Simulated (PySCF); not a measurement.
C₂H₁₂BOPSi₂ (SMILES CB(C)P[SiH2]O[SiH3])

Input

```
{"job": {"kind": "nmr", "xc": "PBE0", "basis": "pcSseg-1"}, "charge": 0, "multiplicity": 1}
C     -1.208854    -0.190895     1.320005
B     -1.458754     0.292364    -0.161650
C     -2.642756     1.292206    -0.476624
P     -0.436603    -0.440578    -1.550170
Si     1.595096     0.391626    -1.179301
O      2.251625    -0.353209     0.096249
Si     2.639014    -1.530935     1.140086
H     -1.352477     0.605577     2.048868
H     -1.938331    -0.963517     1.569098
H     -0.223757    -0.625909     1.482208
H     -3.153252     1.055328    -1.409657
H     -2.247137     2.302264    -0.597662
H     -3.389458     1.341491     0.313928
H     -0.778033     0.416396    -2.584046
H      1.697746     1.808991    -0.819886
H      2.403581     0.070570    -2.356494
H      1.789640    -2.692014     0.882656
H      2.391060    -0.949998     2.458679
H      4.051846    -1.820507     0.911234
```

Command:

```sh
OMP_NUM_THREADS=1 python probes_run.py task.json out
```

Geometry: GFN2-xTB.

Computed with PBE0/pcSseg-1, SCF density, gas phase, non-relativistic in PySCF 2.14.0.

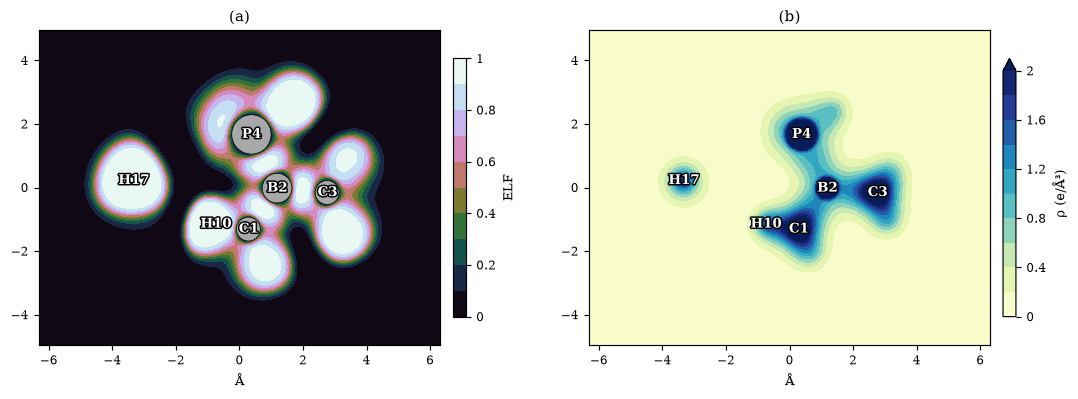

Figure 1. (a) ELF; (b) total electron density on the plane of atoms C3, B2 and P4. Grey discs cover the atomic cores in the ELF map.

### Read the bonding off the picture.

- The plane passes through C, B, P and H nuclei.
- C–B (1.58 Å): ρ is about 1.4 e/Å³ halfway; the ELF peaks at about 0.95 between the atoms: localised, covalent bonding.
- B–P (1.87 Å): the density is about 1 e/Å³ at the midpoint; the ELF peaks at about 0.95 between the atoms, as expected for a shared electron pair.
- C–H (1.09 Å): the density is about 1.9 e/Å³ at the midpoint; the ELF climbs to about 1 towards the hydrogen, as it does in any bond to H; an ordinary covalent bond to hydrogen.

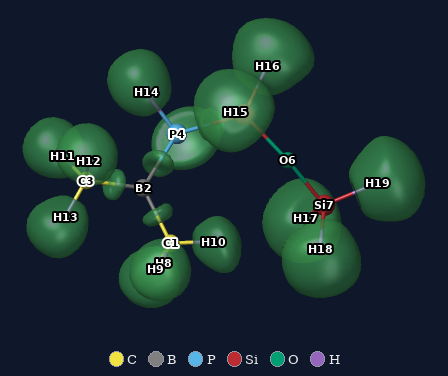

Figure 2. Isosurface of the ELF at 0.9 (green), seen across its widest extent. Only the valence region is drawn (cores and ρ < 0.01 e/Å³ removed).

### Identify the bonds, lone pairs and shells in this picture.

At this value the surface marks out two regions between bonded B–C atoms (shared pairs), one region between bonded B–P atoms (shared pairs), one region between bonded P–Si atoms (shared pairs), twelve regions around hydrogen nuclei and one lobe on P, pointing away from the bonds (lone pairs). Along the contacts the grid gives the following. Si–O (1.62 Å): the ELF peaks at about 0.85 between the atoms (a short, strongly polar bond).

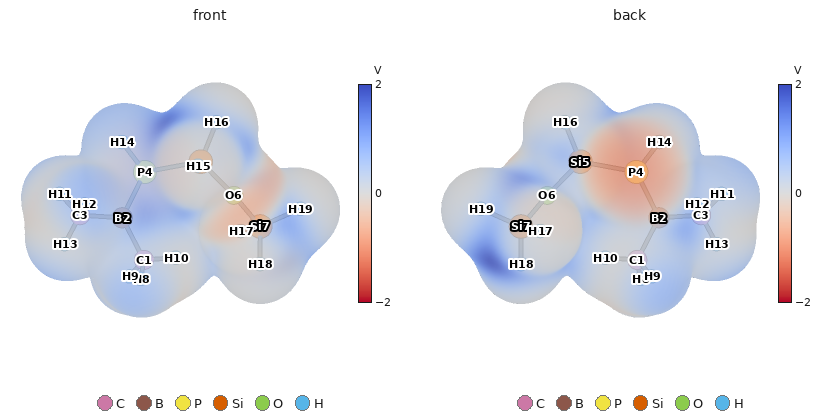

Figure 3. The molecular electrostatic potential painted on the density surface at 0.002 e/bohr³, seen from the front and from behind; the colour scale runs from red (negative) to blue (positive).

### Where is the surface potential most negative and most positive?

The most negative region (about −1.0 V, or −23 kcal/mol for a unit charge) lies over P4, the most positive (about +1.6 V, or +37 kcal/mol for a unit charge) over Si5 and Si7.

### How polar is the molecule by this calculation?

Its dipole moment is 0.82 D.

Cost: the PBE0/pcSseg-1 NMR shielding run behind this (19 atoms in its input) took 93 s (wall time) on one thread of Arm Neoverse N1, with a peak memory of 0.87 GiB. The host was shared with other jobs, which can slow a run.
